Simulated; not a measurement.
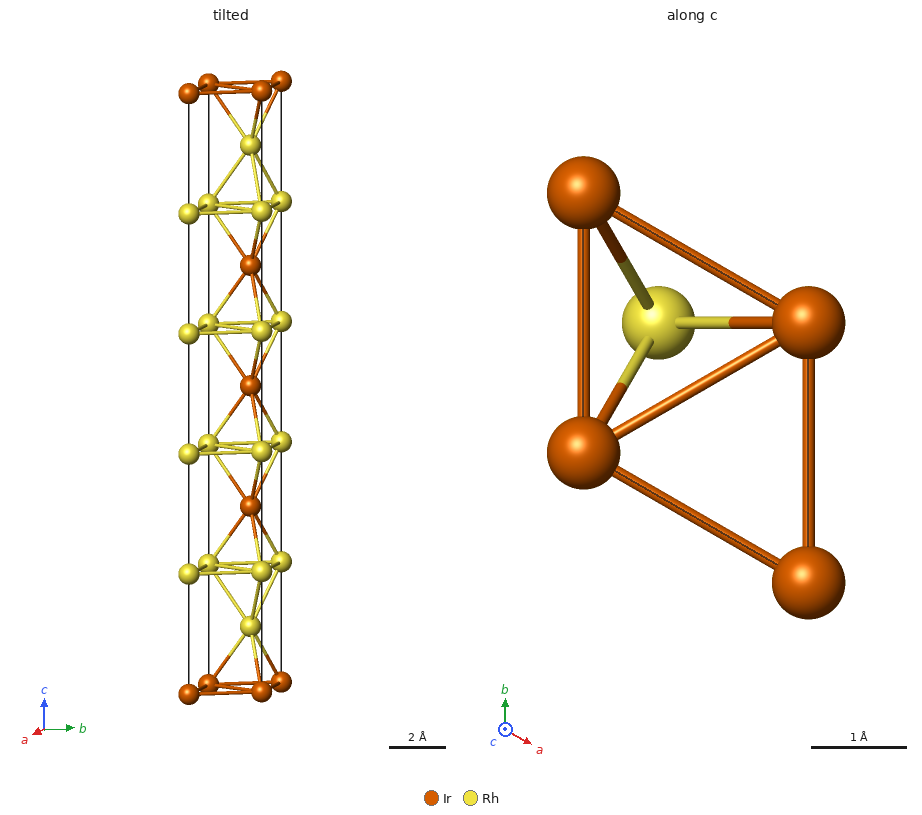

Structure drawing (ball-and-stick), viewed slightly off an axis and along the c axis. Atoms at the boundary of the conventional unit cell (the box) are drawn once for each face, edge or corner they touch.

Ir$_{2}$Rh$_{3}$, space group P-6m2 (No. 187), a = 2.735 Å, b = 2.735 Å, c = 22.035 Å, α = 90.00°, β = 90.00°, γ = 120.00°. The structure was taken from a structure type filled with these elements by a generator (whether the compound takes this form wasn't checked). Earlier steps of the study, as a rule a relaxation of our own, may have changed the cell and positions, so they can lie some per cent off the listed ones. The program was used for an electronic-structure calculation on it.

This one geometry was computed with an electronic-structure code (DFT, plane waves, PAW) at three levels of theory: r2SCAN, PBE and PBEsol.

Which level gives the highest pressure at this volume, and what does that say about its equilibrium volume?

Answer. Highest: PBE (0.0 GPa), which points to the largest equilibrium volume. Lowest, with the smallest volume: PBEsol (-10.7 GPa). Levels within 0.5 GPa of each other can't be told apart.

How does the band gap change with the level of theory?

Answer. All levels give a metal.

Collect the results in a table.

Answer.
| level | cutoff (eV) | k-mesh of the run's cell | gap (eV) | pressure (GPa) |
| --- | --- | --- | --- | --- |
| r2SCAN | 500 | 18×18×2 | metal | -6.7 |
| PBE | 420 | 18×18×2 | metal | 0.0 |
| PBEsol | 420 | 18×18×2 | metal | -10.7 |

Gaps are taken on the k-mesh, the band path or extra points of each run.

Wall time of the runs with 10 atoms in the input: PBE single point, 94 s; PBEsol single point, 1.7 min; r2SCAN single point, 2.6 min. They ran on 4 threads of Intel Xeon Platinum 8488C (Sapphire Rapids). Launch command: `dft run input.yaml --threads 4 --pin off --max-ram 8192MiB --backend cpu --events-out ev --progress --plain --runs-dir out`. This isn't a like-for-like benchmark. The hosts were shared, so the times are rough. The program was a development build.
